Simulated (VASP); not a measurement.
# Band-edge properties of CdH2, part 3 of 3

The runs below take CdH2 at its given cell and follow the band edges through several levels. The cell is generated by rule, not measured, and may not be a known phase.

VASP 6.6.1, plane waves and PAW; the level of theory is named at each step.

Still holding for the runs below: The k-mesh is coarse for a metal.

So far. Step 3 (Bands on a dense mesh): Of the bands kept, 2 cross the Fermi level on this path. Step 5 (Orbitals for bands with HSE06, ENCUT 400): The run ends at a pressure of -10.16 GPa.

The structure was built from a prototype and need not be the compound's stable phase.

**7. Orbitals for bands with HSE06, ENCUT 407**

Against the failed run before it, this one has the cutoff, the threshold and the exact exchange changed.

This step: PBE; plane waves and PAW (Cd, H); invented cell (VASP 6.6.1).

Input file INCAR:

```
SYSTEM = CdH2
PREC = Accurate
ENCUT = 407
EDIFF = 1E-05
NELM = 100
ISMEAR = 0
SIGMA = 0.02
LREAL = .FALSE.
ALGO = Normal
GGA = PE
NBANDS = 13
LORBIT = 11
LWAVE = .TRUE.
LCHARG = .FALSE.
KPAR = 4
```

Input file POSCAR:

```
CdH2
1.0
    0.0000000000      2.8220900000      2.8220900000
    2.8220900000      0.0000000000      2.8220900000
    2.8220900000      2.8220900000      0.0000000000
Cd H
1 2
Direct
    0.0000000000      0.0000000000      0.0000000000
    0.2500000000      0.2500000000      0.2500000000
    0.7500000000      0.7500000000      0.7500000000
```

Input file KPOINTS:

```
Automatic mesh
0
Gamma
4 4 4
0 0 0
```

PAW data sets: Cd and H (PBE family, release 64).

Run with:

```console
$ mpirun -np 4 vasp_std
```

The log of the run:

```text
[... set-up lines as in an earlier step ...]
 entering main loop
       N       E                     dE             d eps       ncg     rms          rms(c)
DAV:   1     0.646393227429E+02    0.64639E+02   -0.62587E+03   216   0.796E+02
DAV:   2    -0.419378829871E+01   -0.68833E+02   -0.65130E+02   238   0.215E+02
DAV:   3    -0.605378135424E+01   -0.18600E+01   -0.18548E+01   238   0.390E+01
DAV:   4    -0.605682815826E+01   -0.30468E-02   -0.30468E-02   233   0.171E+00
[...]
DAV:   8    -0.545867801769E+01   -0.18587E-02   -0.12795E-02   236   0.961E-01    0.201E-01
DAV:   9    -0.545974567629E+01   -0.10677E-02   -0.98358E-04   231   0.228E-01    0.741E-02
DAV:  10    -0.545975040426E+01   -0.47280E-05   -0.29047E-05   220   0.353E-02
   1 F= -.54597504E+01 E0= -.54595094E+01  d E =-.482070E-03
 writing wavefunctions
```

It took 3.8 s on 4 MPI ranks of AMD EPYC 7R43, shared host; peak memory 0.43 GiB.

OUTCAR, selected parts (step 7):

```text
  Total       -2.8253362     -2.8253362     -2.8253362     -0.0000000     -0.0000000      0.0000000
  in kB     -100.7020114   -100.7020114   -100.7020114     -0.0000000     -0.0000000      0.0000000
  external PRESSURE =    -100.7020114 kB  Pullay stress =       0.0000000 kB

 POSITION                                       TOTAL-FORCE (eV/Angst)
 -----------------------------------------------------------------------------------
      0.00000      0.00000      0.00000        -0.000000     -0.000000     -0.000000
      1.41105      1.41105      1.41105        -0.000000     -0.000000      0.000000
      4.23314      4.23314      4.23314         0.000000      0.000000     -0.000000
 -----------------------------------------------------------------------------------
    total drift:                               -0.000000     -0.000000      0.000000

  FREE ENERGIE OF THE ION-ELECTRON SYSTEM (eV)
  ---------------------------------------------------
  free  energy   TOTEN  =        -5.4597504043 eV

  energy  without entropy=       -5.4592683345  energy(sigma->0) =       -5.45950937

[... 1 part as in an earlier step ...]

[... 2 further parts left out ...]
[key lines of the parts left out:]
E-fermi :  -0.7675
```

Numbers from this step:

* free energy (TOTEN): -5.460 eV
* energy at zero smearing: -5.460 eV
* Fermi energy: -0.7675 eV
* pressure: -10.07 GPa

The run ends at a pressure of -10.07 GPa.

**8. Bands with HSE06 (run 2)**

This step: HSE06; plane waves and PAW (Cd, H); invented cell (VASP 6.6.1).

Input file INCAR:

```
SYSTEM = CdH2
PREC = Accurate
ENCUT = 407
EDIFF = 1E-06
NELM = 100
ISMEAR = 0
SIGMA = 0.02
LREAL = .FALSE.
ALGO = Normal
LHFCALC = .TRUE.
AEXX = 0.25
GGA = PE
HFSCREEN = 0.2
LASPH = .TRUE.
NBANDS = 13
PRECFOCK = Fast
LORBIT = 11
LWAVE = .FALSE.
LCHARG = .FALSE.
KPAR = 4
ISIF = 2
```

POSCAR is that of step 7.

KPOINTS is that of step 7.

Input file KPOINTS_OPT:

```
Line mode
8
Line-mode
Reciprocal
  0.00000000   0.00000000   0.00000000 GAMMA
  0.50000000   0.00000000   0.50000000 X

  0.50000000   0.00000000   0.50000000 X
  0.50000000   0.25000000   0.75000000 W

  0.50000000   0.25000000   0.75000000 W
  0.37500000   0.37500000   0.75000000 K

  0.37500000   0.37500000   0.75000000 K
  0.00000000   0.00000000   0.00000000 GAMMA

  0.00000000   0.00000000   0.00000000 GAMMA
  0.50000000   0.50000000   0.50000000 L

  0.50000000   0.50000000   0.50000000 L
  0.62500000   0.25000000   0.62500000 U

  0.62500000   0.25000000   0.62500000 U
  0.50000000   0.25000000   0.75000000 W

  0.50000000   0.25000000   0.75000000 W
  0.50000000   0.50000000   0.50000000 L

  0.50000000   0.50000000   0.50000000 L
  0.37500000   0.37500000   0.75000000 K

  0.62500000   0.25000000   0.62500000 U
  0.50000000   0.00000000   0.50000000 X
```

The WAVECAR or CHGCAR of an earlier step is read.

Run with:

```console
$ mpirun -np 4 vasp_std
```

The log of the run:

```text
[... set-up lines as in an earlier step ...]
 entering main loop
       N       E                     dE             d eps       ncg     rms          rms(c)
DAV:   1    -0.651510719756E+01   -0.65151E+01   -0.44893E-01   208   0.522E+00    0.156E+00
DAV:   2    -0.652496251146E+01   -0.98553E-02   -0.27142E-02   213   0.165E+00    0.813E-01
DAV:   3    -0.652339306969E+01    0.15694E-02   -0.23826E-03   228   0.600E-01    0.664E-01
DAV:   4    -0.652091252640E+01    0.24805E-02   -0.20354E-03   208   0.358E-01    0.536E-01
[...]
DAV:  12    -0.652223592864E+01   -0.87831E-05   -0.36470E-05   213   0.446E-02    0.199E-02
DAV:  13    -0.652223780327E+01   -0.18746E-05   -0.36076E-06   208   0.164E-02    0.104E-02
DAV:  14    -0.652223804127E+01   -0.23800E-06   -0.22716E-07   119   0.533E-03
   1 F= -.65222380E+01 E0= -.65217560E+01  d E =-.964141E-03
 Start KPOINTS_OPT (optional k-point list driver)
k-point batch [1-8\80]
       N       E                     dE             ncg
DAV:   1    -0.209834738366E+03   -0.21669E+04      224
DAV:   2    -0.934267317646E+03   -0.72443E+03      238
DAV:   3    -0.958539639548E+03   -0.24272E+02      238
DAV:   4    -0.958677490865E+03   -0.13785E+00      263
DAV:   5    -0.958677867973E+03   -0.37711E-03      279
DAV:   6    -0.958677869634E+03   -0.16615E-05      227
DAV:   7    -0.958677869663E+03   -0.28415E-07      208
[...]
k-point batch [73-80\80]
       N       E                     dE             ncg
DAV:   1    -0.288862355416E+03   -0.40562E+04      240
DAV:   2    -0.917046642609E+03   -0.62818E+03      233
DAV:   3    -0.938980942453E+03   -0.21934E+02      258
DAV:   4    -0.939110683818E+03   -0.12974E+00      288
DAV:   5    -0.939111065949E+03   -0.38213E-03      273
DAV:   6    -0.939111068136E+03   -0.21874E-05      255
DAV:   7    -0.939111068169E+03   -0.32278E-07      199
```

Run time: 4.6 min. Hardware: 4 MPI ranks; peak memory 0.89 GiB; 18 min of CPU time.

OUTCAR, selected parts (step 8):

```text
  Total       -3.0838794     -3.0838794     -3.0838794     -0.0000000     -0.0000000     -0.0000000
  in kB     -109.9171351   -109.9171351   -109.9171351     -0.0000000     -0.0000000     -0.0000000
  external PRESSURE =    -109.9171351 kB  Pullay stress =       0.0000000 kB

 POSITION                                       TOTAL-FORCE (eV/Angst)
 -----------------------------------------------------------------------------------
      0.00000      0.00000      0.00000         0.000000      0.000000     -0.000000
      1.41105      1.41105      1.41105        -0.000000     -0.000000      0.000000
      4.23314      4.23314      4.23314         0.000000      0.000000      0.000000
 -----------------------------------------------------------------------------------
    total drift:                                0.000003      0.000003      0.000003

  FREE ENERGIE OF THE ION-ELECTRON SYSTEM (eV)
  ---------------------------------------------------
  free  energy   TOTEN  =        -6.5222380413 eV

  energy  without entropy=       -6.5212739005  energy(sigma->0) =       -6.52175597

[... 1 part as in an earlier step ...]

[... 2 further parts left out ...]
[key lines of the parts left out:]
E-fermi :  -0.7619
```

The k-mesh is coarse for exact exchange; levels may shift by about 0.1 eV on a finer one. The PAW data sets were made with PBE, which is usual practice but a small mismatch for other functionals.

Numbers from this step:

- SCF cycles: 14
- free energy (TOTEN): -6.522 eV
- energy at zero smearing: -6.522 eV
- Fermi energy: -0.7619 eV
- pressure: -10.99 GPa

The electronic bands at the labelled points (eV, zero at the Fermi level; # counts the bands kept):

```
    point     #1     #2     #3    #4    #5
        Γ  -7.99   0.62   9.03  9.67  9.67
        X  -4.20  -0.36  -0.28  4.76  4.76
        W  -2.73  -2.73  -0.01  3.21  8.78
        K  -3.44  -2.36   0.34  4.85  5.48
        Γ  -7.99   0.62   9.03  9.67  9.67
        L  -4.12  -3.93   4.61  6.56  7.74
        U  -3.44  -2.36   0.34  4.85  5.48
        W  -2.73  -2.73  -0.01  3.21  8.78
        L  -4.12  -3.93   4.61  6.56  7.74
        K  -3.44  -2.36   0.34  4.85  5.48
jump to U  -3.44  -2.36   0.34  4.85  5.48
        X  -4.20  -0.36  -0.28  4.76  4.76
```

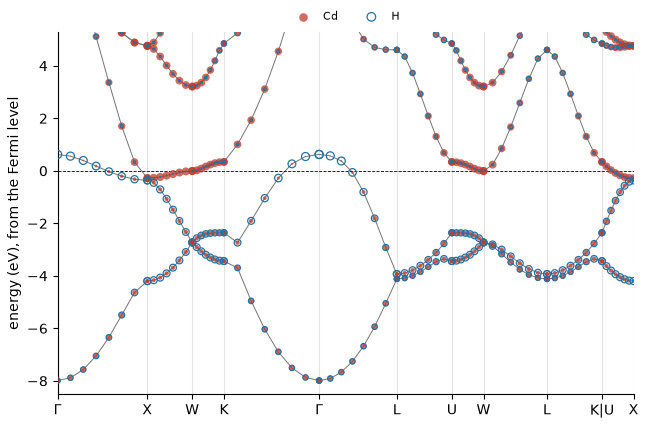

Electronic bands along the path; dots are coloured as in the legend, and their area grows with the weight.

At -11.0 GPa the cell is away from the equilibrium volume of this level: left free, it would shrink.

**9. What came out**

* gap, PBE: none
* gap with spin-orbit coupling: none
* gap, HSE06 without spin-orbit coupling: none

In words: At this level the bands overlap or touch. Masses were not obtained, since there is no gap at this level. The strain response was not obtained, since there is no gap at this level.

[Lines on the potential files, build, host, timing and source positions are cut from VASP's logs without a mark.]

[Logs are printed without paths, hosts, clocks, repeated set-up lines and the standing remarks that a program may print on its own settings, such as how far it seeks lower states.]

[Hosts, paths, dates, database ids (printed as entryN), source tags and the programs' standing remarks are cut or masked in the printed files.]

[In band tables of VASP the shares of atoms and orbitals are scaled to a sum of 1 inside the atoms' spheres.]
